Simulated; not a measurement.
System: CH₇NSSi.

Input

```
crystal:
  periodic: [false, false, false]
  atoms:
    - {symbol: Si, position_ang: [-0.351155, 1.502691, 0.033358]}
    - {symbol: N, position_ang: [0.665788, -0.151455, -0.141622]}
    - {symbol: C, position_ang: [-0.147714, -1.354770, 0.125005]}
    - {symbol: S, position_ang: [-1.760963, 1.451070, -1.355218]}
    - {symbol: H, position_ang: [0.966730, -0.154472, -1.114748]}
    - {symbol: H, position_ang: [-0.636930, 1.342156, 1.493370]}
    - {symbol: H, position_ang: [0.837618, 2.406420, -0.058395]}
    - {symbol: H, position_ang: [1.501617, -0.139571, 0.438766]}
    - {symbol: H, position_ang: [-1.038875, -1.291763, -0.498887]}
    - {symbol: H, position_ang: [-0.448429, -1.346075, 1.171729]}
    - {symbol: H, position_ang: [0.412412, -2.264132, -0.093357]}
basis:
  gaussian: {orbitals: def2-TZVPP}
hamiltonian: {xc: pbe0, dispersion: d4}
output: {orbitals: {seedname: orbitals}}
```

Command:

```sh
dft run in.yaml --threads 4 --pin off --events-out ev --progress --plain --max-ram 9574MiB
```

The product side of a reaction path; geometry: PBE0-D4/def2-TZVP.

Level of theory: RKS PBE0-D4/def2-TZVPP.

> Predict the electron density and electron localisation function between the atoms.

C–N (1.48 Å): ρ is about 1.8 e/Å³ halfway; the ELF peaks at about 0.90 between the atoms; localised, covalent bonding.
Si–N (1.95 Å): the density is about 0.72 e/Å³ at the midpoint; the ELF peaks at about 0.95 between the atoms: a shared but strongly polarised pair.
C–H (1.09 Å): the density is about 2 e/Å³ at the midpoint; the ELF climbs to about 1 towards the hydrogen, as it does in any bond to H; an ordinary covalent bond to hydrogen.

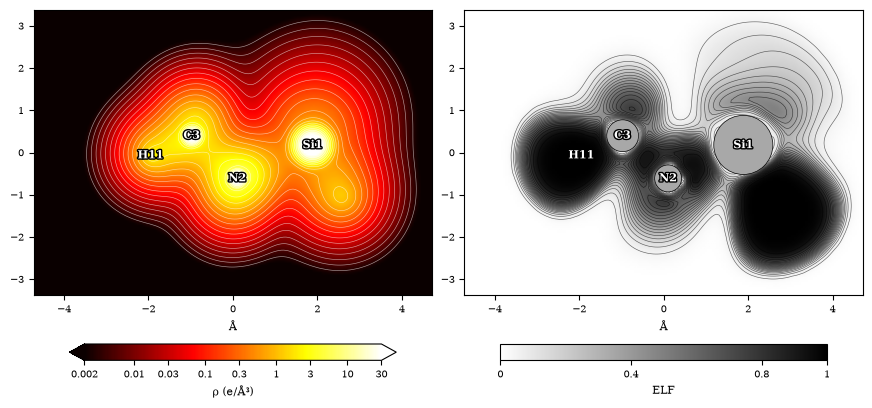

Computed electron density and electron localisation function on the plane of atoms Si1, N2 and C3, in this order. Grey discs cover the atomic cores in the ELF map. 

Timing: a run of the PBE0-D4/def2-TZVPP calculation behind this (11 atoms in its input) took 4.1 s (wall time) on 4 threads of Intel Xeon at 2.7 GHz. The host was shared with other jobs. The program was a development build.
